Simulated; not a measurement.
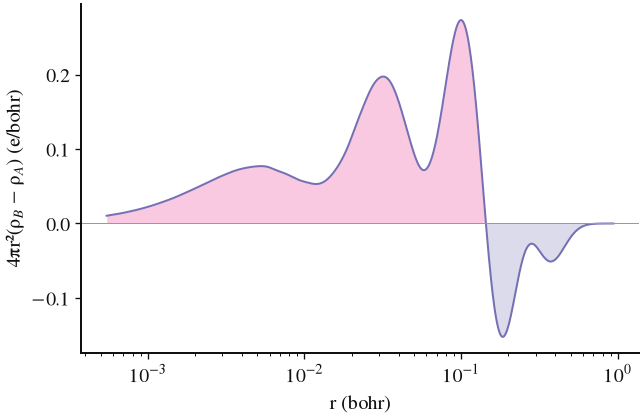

The U⁶⁰⁺ ion in [Ar] 3d10 4s2 4p2 (high spin) was computed by two methods: Slater X-alpha with alpha = 0.884; Slater X-alpha with alpha = 0.944. Both runs are scalar-relativistic, spin-polarised and spherical. Computed with the in-house radial solver.

The plot shows the radial density of run B less that of run A; on the logarithmic r axis, areas aren't charges.

A is Slater X-alpha with alpha = 0.884 and B is Slater X-alpha with alpha = 0.944.

Q: Where does the charge move between the methods?

Answer: B holds 0.021 electrons more than A where the difference is positive (most at r = 0.10 bohr) and as many fewer where it is negative (most at r = 0.19 bohr), out of 32 electrons.

Cost: two timed runs behind this took 0.16 s of wall time each, on one thread (processor not recorded).
